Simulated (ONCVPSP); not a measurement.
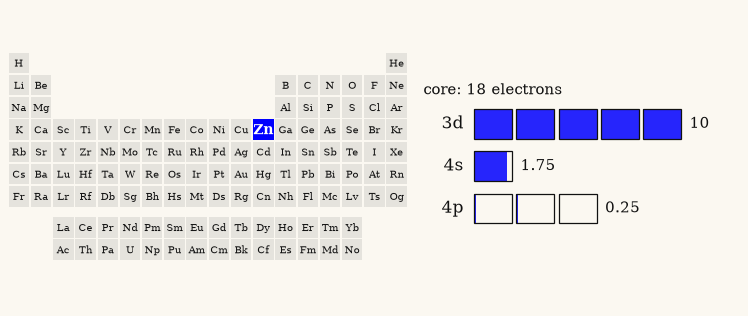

Fig. 1: Left, the place of zinc in the periodic table; right, the valence shells of the reference configuration: a box for each of the 2l + 1 orbitals, shaded by the share of the shell that is filled, with the electron count at the right. The shells are those of the unaltered input.

Pseudopotential generation for Zn

Zinc (Zn, Z = 30), core [Ar], reference valence 3d10 4s1.75 4p0.25, valence charge 12. (This line and the method describe the unaltered input from which the odd one was made.) Level asked for: ONCV potential, LDA (Perdew-Zunger), scalar-relativistic, made with ONCVPSP 4.0.1.

**The input**
```
# ATOM AND REFERENCE CONFIGURATION
# atsym  z   nc   nv     iexc    psfile
  Zn 30.00    6    2        3      upf
#
#   n    l    f
    1    0    2.00
    2    0    2.00
    2    1    6.00
    3    0    2.00
    3    1    6.00
    3    2   10.00
    4    0    1.75
    4    1    0.25
#
# PSEUDOPOTENTIAL AND OPTIMIZATION
# lmax
    2
#
#   l,   rc,      ep,       ncon, nbas, qcut
    0    2.25    0.00    4    8    3.20
    1    3.00    0.00    4    7    2.80
    2    1.30    0.00    3    8   14.00
#
# LOCAL POTENTIAL
# lloc, lpopt,  rc(5),   dvloc0
    4    5    1.20    0.00
#
# VANDERBILT-KLEINMAN-BYLANDER PROJECTORs
# l, nproj, debl
    0    2    1.00
    1    2    3.90
    2    2    2.90
#
# MODEL CORE CHARGE
# icmod, fcfact, rcfact
    0    0.00    0.00
#
# LOG DERIVATIVE ANALYSIS
# epsh1, epsh2, depsh
   -2.00    5.00    0.02
#
# OUTPUT GRID
# rlmax, drl
    6.00    0.01
#
# TEST CONFIGURATIONS
# ncnf
    4
# nvcnf
#   n    l    f
    3
    3    2   10.00
    4    0    2.00
    4    1    0.00
#
    3
    3    2   10.00
    4    0    1.00
    4    1    0.00
#
    3
    3    2   10.00
    4    0    0.00
    4    1    0.00
#
    3
    3    2   10.00
    4    0    1.50
    4    1    0.00
#
```

Command:
```bash
oncvpsp.x < Zn.dat > Zn.out
```

**The program's output (extracts)**
```
ONCVPSP  (Optimized Norm-Conservinng Vanderbilt PSeudopotential)
scalar-relativistic version 4.0.1

ONCVPSP  (Optimized Norm-Conservinng Vanderbilt PSeudopotential)
scalar-relativistic version 4.0.1 03/01/2019

While it is not required under the terms of the GNU GPL, it is
suggested that you cite D. R. Hamann, Phys. Rev. B 88, 085117 (2013)
in any publication utilizing these pseudopotentials.

test_data: negative ion, test configuration   1
test_data: negative ion, test configuration   2
test_data: negative ion, test configuration   3
test_data: negative ion, test configuration   4
ERROR: test_data found   4 ERROR; stopping
```

**Outcome**

```
quantity                      value
 outcome     refused by the program
hardware  1 CPU thread, shared host
```

**Diagnosis**

One thing in this input was made wrong on purpose: 1 shell moved into the core by nc and nv alone. The generator stopped with the message “test_data: negative ion, test configuration 1”. In words: the program takes no negative ions as test configurations.

Timing: the ONCVPSP run behind this lasted 0.01 s of wall time on one thread (processor not recorded).
